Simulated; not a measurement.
# Gap against strain: (10,0) C nanotube

How it was computed: unnamed code, plane waves with PAW datasets, PBE, Fermi-Dirac smearing of 0.05 eV, no spin-orbit coupling. The period is scaled from its relaxed value of 4.272 Å and the atoms relax, within the symmetry of the start, at each strain ε (in %); gaps, in eV, are read on a band path.

| period (Å) | energy (eV a cell) | place of the conduction minimum (Γ = 0, Z = 1) | ε | gap |
| --- | --- | --- | --- | --- |
| 4.101 | +1.888 | 0.00 | −4 | 0.302 |
| 4.272 | 0.000 | 0.00 | 0 | 0.7629 |
| 4.358 | +0.433 | 0.00 | 2 | 0.9898 |
| 4.443 | +1.679 | 0.00 | 4 | 1.176 |
| 4.529 | +3.658 | 0.00 | 6 | 1.139 |

One run is withheld: period (Å) = 4.187, with ε = −2. Fit a straight line gap = a + b × ε to the 5 rows shown and predict it.

**Fit.** The means are 1.6 for ε and 0.8739 for gap. The sum of products of deviations is 5.317 and the sum of squares in ε is 59.2, so b = 5.317 / 59.2 = 0.08982 and a = 0.8739 − (0.08982) × 1.6 = 0.7302. The residuals' standard deviation, with 3 degrees of freedom, is σ = 0.11.

**Prediction.** gap = 0.7302 + (0.08982) × −2 = 0.5506. The run gave 0.537, so the prediction less the run is +0.014. The standard error of a prediction there, σ√(1 + 1/5 + (−2 − 1.6)²/59.2), is 0.13, and the miss is 0.1 times that, for a point between the fitted rows. With so few rows σ is itself uncertain.

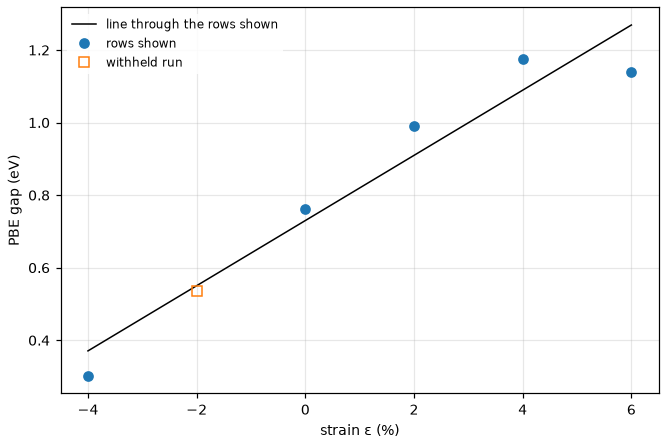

The fitted line, the rows shown and the withheld run.

The gap does not move one way: it turns somewhere between ε = 2 and 6 %, and the true extreme can lie between the rows, beyond the values shown.

**Limits.** Kohn-Sham gaps of a wire among periodic images, which in a check on one flat ribbon (7 Å apart) lowered the gap by 0.2 eV and flattened the slope; the slope b × 100 is a mean deformation potential of the gap, in eV per unit strain. Between neighbouring runs it lies between −1.9 and 11.8 eV, so a bend, a kink or scatter between runs makes one line a rough account. The unstrained row comes from a denser mesh than the others, which shifts its energy a little. Series of this kind are told only where this holds: a gap at every strain (compound wires with polar facets were set aside first). 88 of 101 did.

Wall times in the study that this comes from, which may hold more runs than are used here (PBE, C, 40 atoms, cutoff 420 eV), all on 4 threads of Arm Neoverse V2, shared host:

| run | k-mesh | runs | wall time |
| --- | --- | --- | --- |
| cell relaxation | 1×1×19 | 1 | 94 s |
| SCF, bands and DOS | 1×1×19 | 1 | 2.7 min |
| relaxation of atoms and bands | 1×1×15 | 2 | 2.8 min each |
| relaxation of atoms and bands | 1×1×14 | 3 | 3.1 to 3.3 min each |
